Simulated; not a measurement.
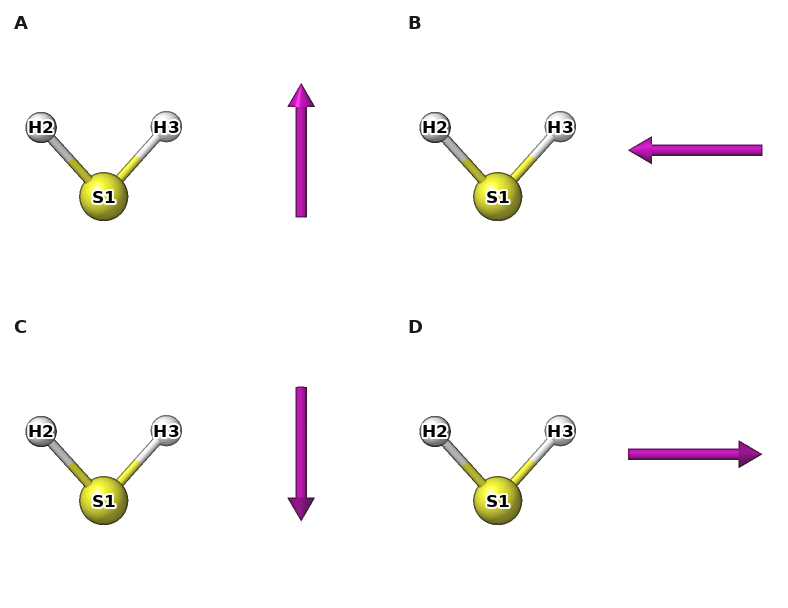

The same molecule four times, each with an arrow. The geometry was computed by an optimisation with PBE0-D4/def2-TZVP. No frequency run is at hand to confirm it as a minimum. Level of theory: RKS PBE0-D4/def2-TZVP.

Which arrow points along the dipole moment, from the negative to the positive end?

Answer. A. The dipole moment is 1.16 D; it points from the side of S1 to the side of H2, H3 (the outermost atoms at the two ends).

The PBE0-D4/def2-TZVP relaxation behind this (3 atoms in its input) needed 0.7 s (wall time) on 2 threads of AMD EPYC 9R45. The host was shared, and the program was a development build.
